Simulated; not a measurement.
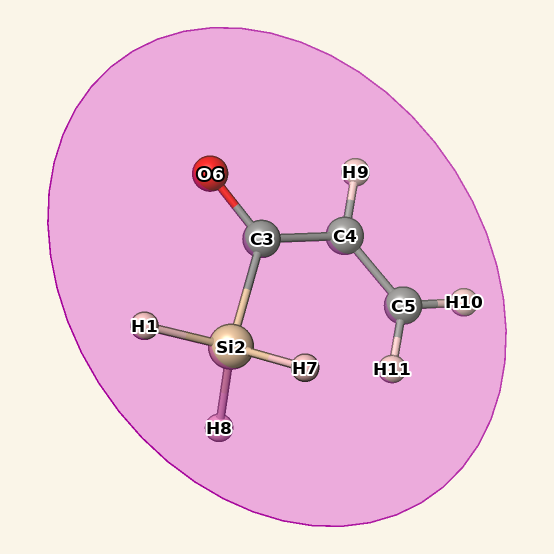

A disc through the centre of mass is drawn in. Depth is shown by fading: the farther an atom, the more it takes the colour of the background. Computed geometry: PBE0-D4/def2-TZVP optimisation.

**Is the plane of the disc a mirror plane of the structure?**

Yes. The reflection leaves H1, Si2, C3, C4, C5, O6, H9, H10, H11 in place and moves H7 ↔ H8. The point group is Cs.

The PBE0-D4/def2-TZVP run behind this (11 atoms in its input) needed 47 s on 4 threads of Intel Xeon Platinum 8488C. The host was shared with other jobs. The program was a development build.
